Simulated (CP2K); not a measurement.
# C6H10 (3-methylcyclopentene): GFN2-xTB

What is the energy change on altering one bond length of C6H10 (3-methylcyclopentene) at GFN2-xTB? 

The results are computed with CP2K 2026.2.

3 further runs of the same task are left out: 1 that didn't finish, 2 set aside as unsound or not needed.

**1. The system as given**

C6H10: 16 atoms, total charge 0, spin state singlet. As SMILES, `CC1C=CCC1`. Geometry: relaxed at GFN2-xTB. This is one conformer, not always the lowest.

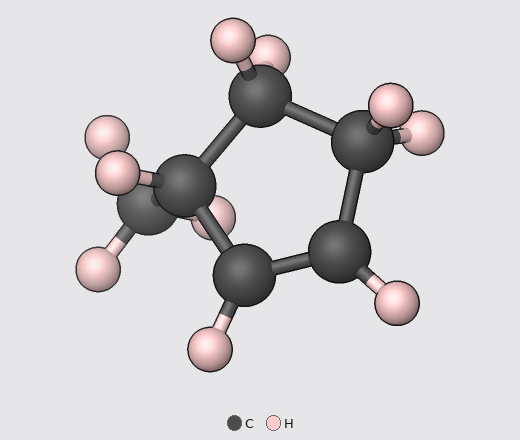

The structure, seen from a chosen angle (carbon dark grey, hydrogen pink).

**2. Energy and forces at GFN2-xTB**

The input, job.py:

```python
import numpy as np
from ase import Atoms
from ase.calculators.cp2k import CP2K

atoms = Atoms(['C', 'C', 'C', 'C', 'C', 'C', 'H', 'H', 'H', 'H', 'H', 'H', 'H', 'H', 'H', 'H'],
              positions=[(-0.522210, -0.423820, 1.802360),
                         (0.383370, 0.202510, 0.741100),
                         (1.023190, -0.851320, -0.116940),
                         (0.672880, -0.759540, -1.385980),
                         (-0.255360, 0.387000, -1.643530),
                         (-0.395680, 1.073520, -0.271220),
                         (0.056110, -1.061730, 2.467500),
                         (-1.292630, -1.028860, 1.329100),
                         (-1.001950, 0.349630, 2.398610),
                         (1.152350, 0.792220, 1.252490),
                         (1.674070, -1.593650, 0.312920),
                         (0.989280, -1.410090, -2.184080),
                         (0.156360, 1.061910, -2.397220),
                         (-1.215170, 0.026380, -2.021610),
                         (0.017330, 2.081160, -0.304310),
                         (-1.441950, 1.154700, 0.020810)])
atoms.set_cell([11.1, 11.7, 12.9])
atoms.center()
inp = """
&FORCE_EVAL
  METHOD Quickstep
  &DFT
    ! Quickstep
    &QS
      METHOD XTB
      EPS_DEFAULT 1.0E-10
      &XTB
        GFN_TYPE TBLITE
        &TBLITE
          METHOD GFN2
        &END TBLITE
        CHECK_ATOMIC_CHARGES F
      &END XTB
    &END QS
    ! no periodic images
    &POISSON
      PERIODIC NONE
      POISSON_SOLVER ANALYTIC
    &END POISSON
    ! SCF settings
    &SCF
      SCF_GUESS ATOMIC
      EPS_SCF 1.0E-06
      MAX_SCF 150
      ADDED_MOS 2
      &DIAGONALIZATION
        ALGORITHM STANDARD
      &END DIAGONALIZATION
      &MIXING
        METHOD DIRECT_P_MIXING
        ALPHA 0.4
      &END MIXING
      &SMEAR ON
        METHOD FERMI_DIRAC
        ELECTRONIC_TEMPERATURE [K] 300
      &END SMEAR
    &END SCF
    ! extra output
    &PRINT
      &MOMENTS
        PERIODIC F
        REFERENCE COM
        MAX_MOMENT 1
      &END MOMENTS
      &MO ON
        ENERGIES T
        OCCUPATION_NUMBERS T
        NDIGITS 6
        &EACH
          QS_SCF 0
        &END EACH
        ADD_LAST NUMERIC
      &END MO
      &HIRSHFELD OFF
      &END HIRSHFELD
    &END PRINT
  &END DFT
  &SUBSYS
  &END SUBSYS
&END FORCE_EVAL
"""
calc = CP2K(command="cp2k.psmp -s", label="qs", inp=inp, basis_set=None, basis_set_file=None, potential_file=None, pseudo_potential=None, xc=None, cutoff=None, max_scf=None, charge=None, uks=False,
            force_eval_method=None, print_level="LOW", poisson_solver=None, stress_tensor=False)
atoms.calc = calc
print("E / eV:", round(atoms.get_potential_energy(), 6))
forces = atoms.get_forces()
print(np.array2string(forces, precision=5, suppress_small=True))
print("largest force / (eV/A): %.4f" % np.linalg.norm(forces, axis=1).max())
```

On the command line:

```console
$ OMP_NUM_THREADS=1 python job.py
```

Log:

```text
E / eV: -487.822606
[[-0.00197 -0.00039 -0.00078]
 [-0.00588  0.00902 -0.01208]
 [ 0.00418 -0.00059  0.02264]
 [-0.00679  0.00336 -0.0176 ]
 [ 0.00736  0.00111  0.00586]
 [ 0.00164 -0.00468  0.00659]
 [ 0.00044  0.00025 -0.0001 ]
 [-0.       0.00121 -0.00103]
 [ 0.00108 -0.00234 -0.00048]
 [-0.00048 -0.00144  0.00333]
 [ 0.00032  0.0002  -0.00754]
 [ 0.00135  0.00138  0.00443]
 [-0.0039  -0.00239  0.00056]
 [-0.00288 -0.0027  -0.00002]
 [ 0.00049 -0.00542 -0.00147]
 [ 0.00504  0.00342 -0.0023 ]]
largest force / (eV/A): 0.0230
```

qs.out:

```text
CP2K| version string:                                       CP2K version 2026.2
 CP2K| Input file name                                                    qs.inp

 GLOBAL| Basis set file name                                           BASIS_SET
 GLOBAL| Potential file name                                           POTENTIAL
 GLOBAL| Coordinate file name                                      __STD_INPUT__
 GLOBAL| Method name                                                        CP2K
 GLOBAL| Project name                                                         qs
 GLOBAL| Run type                                                   ENERGY_FORCE
 GLOBAL| FFT library                                                       FFTW3
 GLOBAL| Diagonalization library                                       ScaLAPACK
 GLOBAL| Global print level                                                  LOW
 GLOBAL| Total number of message passing processes                             1
 GLOBAL| Number of threads for this process                                    1
 GLOBAL| CPU model name                                                  UNKNOWN

 GENERATE|  Preliminary Number of Bonds generated:                             0
 GENERATE|  Achieved consistency in connectivity generation.

 *** WARNING in qs_kind_types.F:2330 :: Information provided in the input ***
 *** file regarding BASIS for KIND <C> will be ignored!                   ***

 *** WARNING in qs_kind_types.F:2330 :: Information provided in the input ***
 *** file regarding BASIS for KIND <H> will be ignored!                   ***

                  #####   #####        #     #   #     #       #
                 #     # #     #      #    ##### #     #   # #####  ####
                 #     # #           #       #   ###   #       #   #    #
                 #     #  #####     #        #   #  #  #   #   #   ######
                 #   # #       #   #         #   #   # #   #   #   #
                 #    #  #     #  #          #   #  #  # # #   #    #   #
                  #### #  #####  #           #   ###   ##  #   #     ###

                                   GFN2-xTB
                                 Version 0.0

 TOTAL NUMBERS AND MAXIMUM NUMBERS

  Total number of            - Atomic kinds:                                   2
                             - Atoms:                                         16
                             - Shell sets:                                    22
                             - Shells:                                        22
                             - Primitive Cartesian functions:                 78
                             - Cartesian basis functions:                     34
                             - Spherical basis functions:                     34

  Maximum angular momentum of the orbital basis functions:                     1

 SCF PARAMETERS         Density guess:                                    ATOMIC
                        --------------------------------------------------------
                        max_scf:                                             150
                        max_scf_history:                                       0
                        max_diis:                                              4
                        --------------------------------------------------------
                        eps_scf:                                        1.00E-06
                        eps_scf_history:                                0.00E+00
                        eps_diis:                                       1.00E-01
                        eps_eigval:                                     1.00E-05
                        --------------------------------------------------------
                        level_shift [a.u.]:                             0.000000
                        added MOs                                        17    0
                        --------------------------------------------------------
                        Mixing method:                           DIRECT_P_MIXING
                        --------------------------------------------------------
                        Smear method:                                FERMI_DIRAC
                        Electronic temperature [K]:                        300.0
                        Electronic temperature [a.u.]:                  9.50E-04
                        Accuracy threshold:                             1.00E-10
                        --------------------------------------------------------
                        No outer SCF

 Extrapolation method: initial_guess

 Number of electrons:                                                         34
 Number of occupied orbitals:                                                 17
 Number of molecular orbitals:                                                34

 Number of orbital functions:                                                 34
 Number of independent orbital functions:                                     34

 SCF WAVEFUNCTION OPTIMIZATION

  Step     Update method      Time    Convergence         Total energy    Change
  ------------------------------------------------------------------------------
     1 TBLite/Diag 0.40E+00    0.0     0.11150929       -17.9104349385 -1.79E+01
     2 TBLite/Diag 0.40E+00    0.0     0.06496523       -17.9260638980 -1.56E-02
     3 TBLite/Diag 0.40E+00    0.0     0.04660207       -17.9264111551 -3.47E-04
     4 TBLite/Diag 0.40E+00    0.0     0.02334307       -17.9271433144 -7.32E-04
     5 TBLite/Diag 0.40E+00    0.0     0.00246122       -17.9271505602 -7.25E-06
     6 TBLite/Diag 0.40E+00    0.0     0.00058954       -17.9271516593 -1.10E-06
     7 TBLite/Diag 0.40E+00    0.0     0.00008553       -17.9271516834 -2.42E-08
     8 TBLite/Diag 0.40E+00    0.0     0.00000859       -17.9271516835 -1.03E-10
     9 TBLite/Diag 0.40E+00    0.0     0.00000313       -17.9271516836 -3.73E-11
    10 TBLite/Diag 0.40E+00    0.0     0.00000091       -17.9271516836 -1.97E-12

  *** SCF run converged in    10 steps ***

  Core Hamiltonian energy:                                    -18.23163866620257
  Repulsive potential energy:                                   0.29497351159342
  Electrostatic energy:                                         0.01936735707083
  Self-consistent dispersion energy:                           -0.00987495034023
  Non-self consistent dispersion energy:                        0.00002106429924
  Correction for halogen bonding:                               0.00000000000000
  Electronic entropic energy:                                  -0.00000000000000
  Fermi energy:                                                -0.22368373225093

  Total energy:                                               -17.92715168357930
  Total energy (extrapolated to T->0):                        -17.92715168357930

 TB_DIPOLE| Dipole type                                             non-periodic
 TB_DIPOLE| Ref. Point [Bohr]      10.49803317      10.50019603      11.90104839
 TB_DIPOLE| Moment [a.u.]          -0.09420828       0.07660883       0.03290430
 TB_DIPOLE| Moment [Debye]         -0.23945354       0.19472021       0.08363439
 TB_DIPOLE| Derivative [a.u.]       0.00000000       0.00000000       0.00000000

 MO| EIGENVALUES AND OCCUPATION NUMBERS
 MO|
 MO|  Index      Eigenvalue [a.u.]        Eigenvalue [eV]             Occupation
 MO|      1              -0.635308             -17.287622               2.000000
 MO|      2              -0.607559             -16.532532               2.000000
 MO|      3              -0.596443             -16.230046               2.000000
 MO|      4              -0.577435             -15.712816               2.000000
 MO|      5              -0.549630             -14.956190               2.000000
 MO|      6              -0.536346             -14.594706               2.000000
 MO|      7              -0.521347             -14.186574               2.000000
 MO|      8              -0.508972             -13.849827               2.000000
 MO|      9              -0.481165             -13.093158               2.000000
 MO|     10              -0.476837             -12.975403               2.000000
 MO|     11              -0.459843             -12.512978               2.000000
 MO|     12              -0.444847             -12.104894               2.000000
 MO|     13              -0.440351             -11.982566               2.000000
 MO|     14              -0.437664             -11.909430               2.000000
 MO|     15              -0.428535             -11.661037               2.000000
 MO|     16              -0.423084             -11.512688               2.000000
 MO|     17              -0.379592             -10.329213               2.000000
 MO|     18              -0.191416              -5.208700               0.000000
 MO|     19               0.061208               1.665551               0.000000
 MO|     20               0.084751               2.306198               0.000000
 MO|     21               0.108270               2.946175               0.000000
 MO|     22               0.129850               3.533406               0.000000
 MO|     23               0.136370               3.710805               0.000000
 MO|     24               0.143534               3.905757               0.000000
 MO|     25               0.172201               4.685823               0.000000
 MO|     26               0.188217               5.121639               0.000000
 MO|     27               0.200460               5.454793               0.000000
 MO|     28               0.225691               6.141358               0.000000
 MO|     29               0.246491               6.707370               0.000000
 MO|     30               0.250450               6.815103               0.000000
 MO|     31               0.301101               8.193361               0.000000
 MO|     32               0.333389               9.071975               0.000000
 MO|     33               0.391554              10.654739               0.000000
 MO|     34               0.666426              18.134380               0.000000
 MO| Sum:                                                              34.000000
 MO| E(Fermi):           -0.223684 a.u.         -6.086744 eV
 MO| Band gap:            0.188175 a.u.          5.120513 eV

 ENERGY| Total FORCE_EVAL ( QS ) energy [hartree]            -17.927151683579304

 -------------------------------------------------------------------------------
 -                                                                             -
 -                                T I M I N G                                  -
 -                                                                             -
 -------------------------------------------------------------------------------
 SUBROUTINE                       CALLS  ASD         SELF TIME        TOTAL TIME
                                MAXIMUM       AVERAGE  MAXIMUM  AVERAGE  MAXIMUM
 CP2K                                 1  1.0    0.029    0.029    0.077    0.077
 qs_forces                            1  2.0    0.000    0.000    0.037    0.037
 qs_energies                          1  3.0    0.000    0.000    0.032    0.032
 scf_env_do_scf                       1  4.0    0.000    0.000    0.027    0.027
 scf_env_do_scf_inner_loop           10  5.0    0.004    0.004    0.027    0.027
 qs_scf_new_mos                      10  6.0    0.000    0.000    0.015    0.015
 cp_dbcsr_plus_fm_fm_t               12  7.8    0.000    0.000    0.009    0.009
 calculate_dm_sparse                 11  7.0    0.000    0.000    0.008    0.008
 rebuild_ks_matrix                   11  6.7    0.000    0.000    0.008    0.008
 build_tblite_ks_matrix              11  7.7    0.008    0.008    0.008    0.008
 read_input                           1  2.0    0.005    0.005    0.007    0.007
 dbcsr_multiply_generic              12  8.8    0.000    0.000    0.007    0.007
 qs_ks_update_qs_env                 10  6.0    0.000    0.000    0.007    0.007
 build_tblite_matrices                2  4.0    0.002    0.002    0.004    0.004
 copy_dbcsr_to_fm                    21  7.3    0.000    0.000    0.004    0.004
 -------------------------------------------------------------------------------

 -------------------------------------------------------------------------------
```

Wall time 0.86 s (1 thread of Arm Neoverse V1, shared host).

(Part 1 of 2 ends here.)
